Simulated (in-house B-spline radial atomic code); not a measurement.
System: Re⁷¹⁺ in [He] 2s2. All runs are linear response, scalar-relativistic (spin-free X2C), without spin-orbit coupling, computed with an in-house B-spline radial code. Wanted, and plotted below: the lowest ¹P (full response) and ³P (Tamm-Dancoff) excitations, 2s→2p, by CAM-B3LYP, LC-wPBE, PBE, PBE0, PBEsol and TDHF.

The ¹P energy runs from 1402 eV (TDHF) to 1412 eV (PBE), the ³P energy from 1272 eV (TDHF) to 1283 eV (PBE). The gap between the two (full singlet less Tamm-Dancoff triplet) is smallest for PBEsol (129.1 eV) and largest for CAM-B3LYP (130.6 eV).

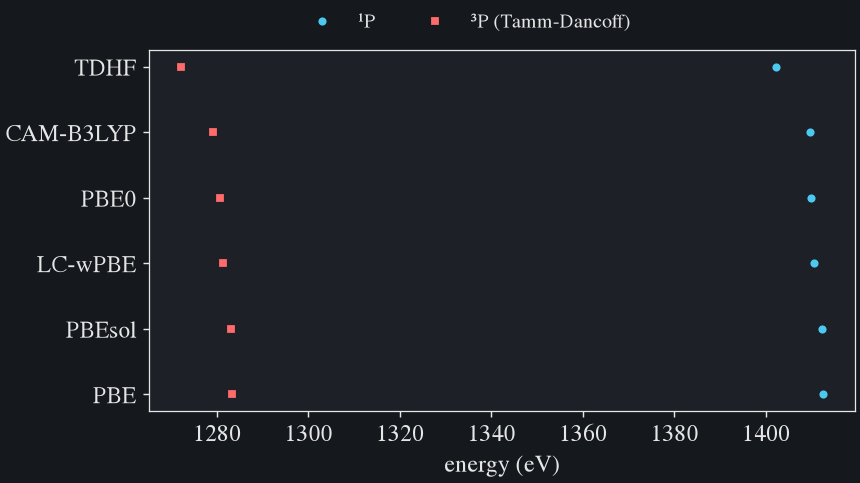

Time and hardware: 6 timed runs behind this took 0.2 to 0.3 s of wall time each (median 0.25 s), on one thread of Intel Xeon Platinum 8488C (Sapphire Rapids). The hosts were shared with other jobs, which can slow a run.
